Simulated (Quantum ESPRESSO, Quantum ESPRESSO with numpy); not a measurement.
## ZnS: Seebeck coefficient, 300 K against p-type doping, fitted and tested on a withheld row

System: ZnS, 1 S and 1 Zn in the cell, space group F-43m. Cell as run: a = 3.784, b = 3.784, c = 3.784 Å, angles 60.0, 60.0, 60.0°, 2 atoms. From the study “ZnS: band edges, effective masses and transport”.

Method: DFT PBEsol, scalar-relativistic, plane waves, GBRV ultrasoft pseudopotentials (Quantum ESPRESSO 7.5). Settings shared by all rows: cutoff 45 Ry. Semilocal functionals usually give gaps that are too small, and light masses that are too light along with them. Without spin–orbit coupling the valence top is threefold; the coupling would split off one band and change the heavy-hole masses.

Mean of the diagonal.

Results; the value marked ? is withheld:

| p-type doping (cm⁻³) | Seebeck coefficient, 300 K (μV/K) |
| --- | --- |
| 1.000e17 | 799.6 |
| 1.000e18 | 601.3 |
| 3.000e18 | 506.8 |
| 1.000e19 | ? |
| 3.000e19 | 311.0 |
| 1.000e20 | 212.7 |
| 3.000e20 | 129.0 |
| 1.000e21 | 61.5 |

Q: Fit the rows given and predict the Seebeck coefficient, 300 K at p-type doping = 1.000e19 cm⁻³.

**Law.** For a non-degenerate semiconductor the Seebeck coefficient moves by (k/e) ln 10 = 198 μV/K for each decade of carriers, a straight line in log10 n. Only rows with |S| over 200 μV/K (a picked bound, near the onset of degeneracy) and past any maximum of |S| are used. In symbols, S = c0 + c1 log10 n, with Seebeck coefficient, 300 K in μV/K.

**Fit.** Least squares on 5 rows: the means are 18.5908 for log10 n and 486.28 for the value; the sums about the means are Sxx = 5.66383 and Sxy = -1109.58. So c1 = Sxy/Sxx = -195.906 and c0 = 486.28 − c1 × 18.5908 = 4128.33.

| p-type doping (cm⁻³) | log10 n | computed | fit | computed − fit |
| --- | --- | --- | --- | --- |
| 1.000e17 | 17 | 799.6 | 797.93 | 1.67 |
| 1.000e18 | 18 | 601.3 | 602.02 | -0.72 |
| 3.000e18 | 18.477 | 506.8 | 508.57 | -1.77 |
| 3.000e19 | 19.477 | 311.0 | 312.67 | -1.67 |
| 1.000e20 | 20 | 212.7 | 210.21 | 2.49 |

The slope is -196 μV/K a decade, 99 % of the non-degenerate 198.

**Prediction.** At p-type doping = 1.000e19 cm⁻³, log10 n = 19, so the law predicts 406.12 μV/K. The computed value is 403.8 μV/K, 2.32 below the prediction (0.6 % of it). The row lies between fitted rows, so this is an interpolation. The miss is 1.3 times the rms residual of the fit, 1.76.

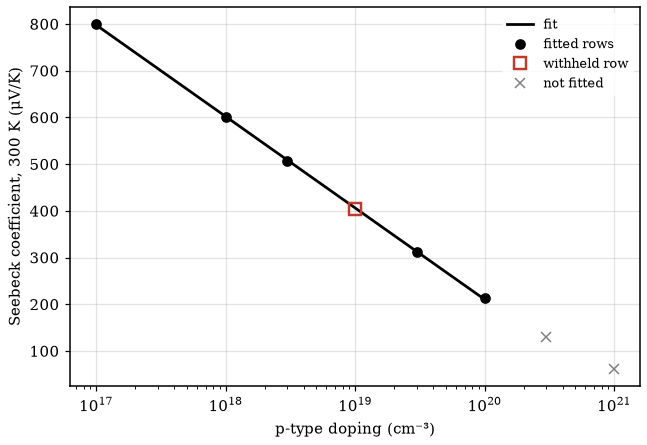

The rows, the fitted law and the withheld row.

Wall times in the study that this comes from, which may hold more runs than are used here (Quantum ESPRESSO's pw.x, PBEsol, ZnS, 2 atoms, cutoff 45 Ry), all on 4 MPI ranks of Arm Neoverse V1, shared host:

| run | k-mesh | dense mesh | runs | wall time |
| --- | --- | --- | --- | --- |
| SCF | 6×6×6 | – | 1 | 2.7 s |
| cell relaxation | 8×8×8 | – | 1 | 18 s |
| SCF | 8×8×8 | – | 1 | 5 s |
| states at fixed density | 18×18×18 | 18×18×18 | 1 | 12 s |
| bands at fixed density | – | – | 2 | 3.8 to 6.9 s each |

Each time is that of one step. Some steps read the files of earlier runs, which need not all be listed here.

[Hosts, paths, dates, database ids (printed as entryN), source tags and the programs' standing remarks are cut or masked in the printed files.]
